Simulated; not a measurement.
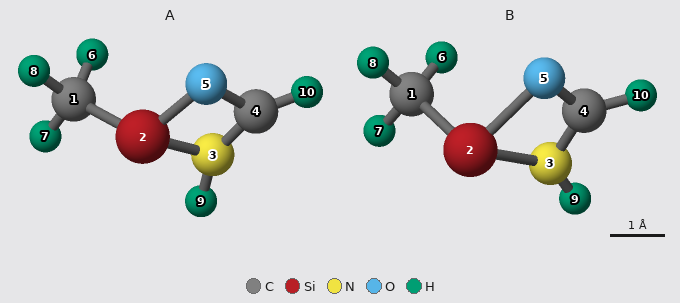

Two geometries of C₂H₅NOSi, drawn at one scale. One is the start of a relaxation, the other its converged end. A ball-and-stick model, seen from a free direction.

Theory: RKS PBE-D4/def2-SVP. Settings: no spin polarisation; force threshold 0.02 eV/Å; at most 50 steps.

Q: Which of the two is the end point?

A: Structure B is the relaxed one. The run was meant to prepare an end point of a later path (hydrogen shift) calculation, from a guessed geometry; whether the relaxed structure still is that end point isn't judged here. After 10 accepted moves (11 points after the start) the energy has fallen by 58.8 kcal/mol. Largest force component: 5.6 eV/Å at the start, 0.0072 eV/Å at the end. The line search rejected the trial step at point 10 of the run, counted from 0. The atom that moves furthest after the best rigid fit is H9 (0.65 Å). Largest moves by element: H 0.65 Å, Si 0.42 Å, C 0.23 Å, N 0.17 Å, O 0.14 Å. Some distances before and after: Si2–O5 1.643 → 1.945 Å, Si2–N3 1.694 → 1.956 Å, C1–Si2 1.776 → 1.924 Å, C4–O5 1.384 → 1.293 Å. Among the angles between lasting bonds that change: Si2–N3–H9 107.6° → 144.9°, C4–N3–H9 153.4° → 123.0°, C1–Si2–O5 118.6° → 96.0°. The run took 22 s on 2 threads of Arm Neoverse V2 (shared host), peak memory 0.15 GiB.
